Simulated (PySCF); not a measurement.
Run report: ZnH$_{2}$, polarizability calculation

System: ZnH$_{2}$.
Method: HF/cc-pVDZ, RHF (PySCF 2.14.0).

The geometry comes from this level: PBE0-D4/def2-TZVP.

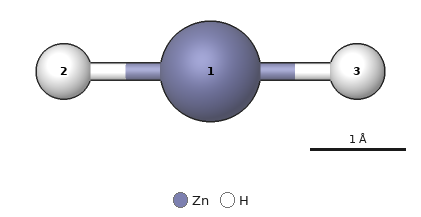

Figure 1. The structure (ball-and-stick view, seen on its broad side; atoms are numbered from 1 in the order of the input). Sticks mark near contacts. Bond lengths as drawn: H–Zn 1.54 Å.

Input file (calc.py)
```python
import numpy
from pyscf import gto
from pyscf.prop.polarizability import rhf

mol = gto.M(
    atom=[
    ('Zn', (-0.003700, -0.021600, -0.004400)),
    ('H', (0.590600, 1.324200, 0.465500)),
    ('H', (-0.597900, -1.367400, -0.474400)),
],
    verbose=4,
    charge=0,
    max_memory=1860,
    basis='cc-pvdz',
)

mf = mol.RHF()
mf.conv_tol = 1e-05
mf.kernel()

etot = mf.e_tot
print(f'total energy: {etot:.8f} hartree')
pol = rhf.Polarizability(mf)
alpha = pol.polarizability()
print('isotropic polarizability %.4f bohr^3' % (numpy.trace(alpha) / 3))
alpha_w = pol.polarizability_with_freq(freq=0.0774)
beta = pol.hyper_polarizability()
```

Launched with:
```bash
OMP_NUM_THREADS=1 python calc.py
```

Output
```
PySCF version 2.14.0

[INPUT] num. atoms = 3
[INPUT] num. electrons = 32
[INPUT] charge = 0
[INPUT] spin (= nelec alpha-beta = 2S) = 0
[INPUT] symmetry False subgroup None
[INPUT] Mole.unit = angstrom
[INPUT] Symbol           X                Y                Z      unit          X                Y                Z       unit  Magmom
[INPUT]  1 Zn    -0.003700000000  -0.021600000000  -0.004400000000 AA   -0.006991986661  -0.040818084291  -0.008314794948 Bohr   0.0
[INPUT]  2 H      0.590600000000   1.324200000000   0.465500000000 AA    1.116072249168   2.502375334149   0.879667510985 Bohr   0.0
[INPUT]  3 H     -0.597900000000  -1.367400000000  -0.474400000000 AA   -1.129867249877  -2.584011502730  -0.896486073494 Bohr   0.0

nuclear repulsion = 20.7299097402626
number of shells = 13
number of NR pGTOs = 136
number of NR cGTOs = 53
basis = cc-pvdz
ecp = {}

******** <class 'pyscf.scf.hf.RHF'> ********
method = RHF
initial guess = minao
damping factor = 0
level_shift factor = 0
DIIS = <class 'pyscf.scf.diis.CDIIS'>
diis_start_cycle = 1
diis_space = 8
diis_damp = 0
SCF conv_tol = 1e-05
SCF conv_tol_grad = None
SCF max_cycles = 50
direct_scf = True
direct_scf_tol = 1e-13
Set gradient conv threshold to 0.00316228
Initial guess from minao.
init E= -1778.46312471043
  HOMO = -0.284892064536328  LUMO = 0.0526893114763698  gap/eV = 9.18606
cycle= 1 E= -1778.95092516397  delta_E= -0.488  |g|= 0.239  |ddm|= 1.29
  HOMO = -0.400858828047846  LUMO = 0.0490532688162449  gap/eV = 12.24273
cycle= 2 E= -1778.96348282879  delta_E= -0.0126  |g|= 0.225  |ddm|= 0.357
  HOMO = -0.398359474575427  LUMO = 0.0520410610364779  gap/eV = 12.25602
cycle= 3 E= -1778.96749063509  delta_E= -0.00401  |g|= 0.0323  |ddm|= 0.168
  HOMO = -0.398883013197488  LUMO = 0.0543772647258615  gap/eV = 12.33384
cycle= 4 E= -1778.96803665518  delta_E= -0.000546  |g|= 0.0056  |ddm|= 0.0917
  HOMO = -0.399025119972481  LUMO = 0.0541566838241327  gap/eV = 12.33171
cycle= 5 E= -1778.96804295359  delta_E= -6.3e-06  |g|= 0.000765  |ddm|= 0.00703
  HOMO = -0.39900749452488  LUMO = 0.0541645221602053  gap/eV = 12.33144
Extra cycle  E= -1778.96804313295  delta_E= -1.79e-07  |g|= 0.000566  |ddm|= 0.00127
converged SCF energy = -1778.96804313295
total energy: -1778.96804313 hartree
Isotropic polarizability 22.4169904891
Polarizability anisotropy 6.73533465254
isotropic polarizability 22.4170 bohr^3
```

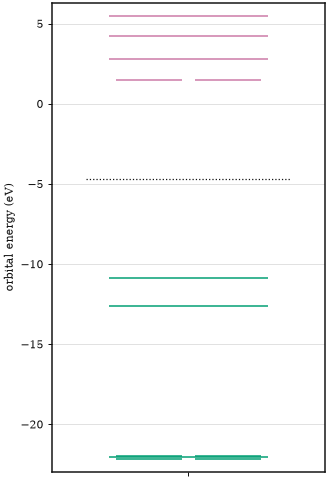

Figure 2. Orbital energies near the frontier; the dotted line parts filled from empty levels, and levels within 0.02 eV of each other stand side by side. Highest filled −10.86 eV, lowest empty 1.47 eV, 12.33 eV apart.

Summary

```tsv
quantity	value
outcome	converged
total energy	−1778.968043 hartree
basis functions	53
HOMO	−10.86 eV
LUMO	1.47 eV
dipole moment	0.00 D
hardware	1 thread of Arm Neoverse V1, 24 GiB of memory available, shared host
wall time	7.2 s
peak memory	0.13 GiB
```
